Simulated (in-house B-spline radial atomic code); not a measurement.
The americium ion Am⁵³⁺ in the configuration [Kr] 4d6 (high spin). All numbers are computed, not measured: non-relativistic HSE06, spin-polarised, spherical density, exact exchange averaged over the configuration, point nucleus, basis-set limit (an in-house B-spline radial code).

Wanted: the number of electrons inside radius r (solid) and the radial density 4πr²ρ (dashed).

The count levels off at 42 electrons. Half of them lie within 0.143 bohr, 90 % within 0.364 bohr and 99 % within 0.516 bohr. The radial density has minima at 0.020, 0.082 and 0.23 bohr, where the count stands at 1.9, 11.6 and 29.3; these part the shells that the density resolves.

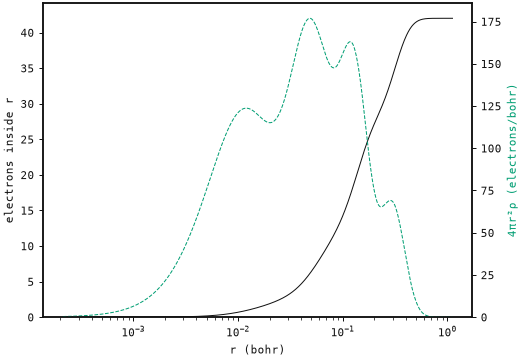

Cost: the run behind this took 0.99 s on one thread (processor not recorded).
